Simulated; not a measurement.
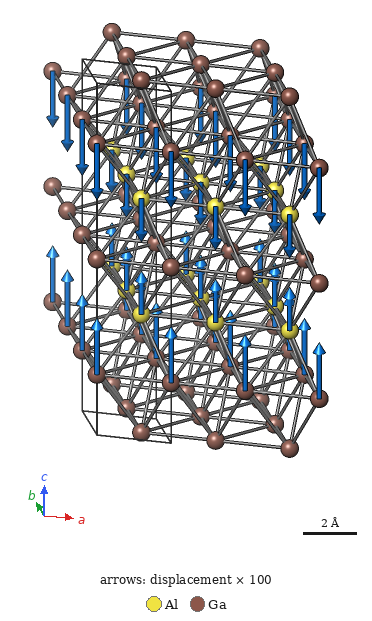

This is a relaxation of solid AlGa2 (a generated structure, set up in P-6m2). The starting structure is drawn; blue arrows show the displacements (the part carried along by the change of the cell is left out), magnified 100 times.

Style: ball-and-stick. Shown: the cell of the calculation, repeated 3 × 3 × 1 with one cell outlined, from a free direction.

Method: DFT PBE, scalar-relativistic, plane waves, PAW. Set-up: plane-wave cutoff 420 eV; k-point mesh 12 × 12 × 4; occupations fermi dirac; smearing width 0.15 eV; no spin polarisation; cell and atoms relaxed; force threshold 0.001 eV/Å; at most 60 steps.

**What happened in the run?**

After 4 accepted moves (5 points after the start) the energy has fallen by 0.6 meV per atom. Largest force component: 0.0091 eV/Å at the start, 0.00041 eV/Å at the end. Pressure: 0.10 GPa at the start and 0.00 GPa at the end. The SCF was repeated once at an unchanged geometry on a basis and grid sized afresh for the cell, which shifted the energy by less than 0.05 meV per atom at most. The largest moves relative to the cell, 0.023 Å, are those of Ga atoms. Largest moves by element: Ga 0.023 Å, Al 0.018 Å. The drawn cell changes as follows: a = b 2.983 → 2.960 Å (−0.8 %), c 14.093 → 14.343 Å (+1.8 %); the volume changes by +0.2 %. Among the contacts that change: Ga–Ga 2.975 → 3.022 Å, Ga–Ga 2.983 → 2.960 Å, Al–Al 2.983 → 2.960 Å, Al–Ga 2.885 → 2.896 Å. The space group stays P-6m2 (No. 187).

The PBE cell relaxation behind this (6 atoms in its input) took 58 s of wall time on 4 threads of Arm Neoverse N1, with a peak memory of 0.5 GiB. Launch command: `dft run input.yaml --threads 4 --pin off --max-ram 8192MiB --backend cpu --events-out ev --progress --plain --runs-dir out`. The host was shared, and the program was a development build.
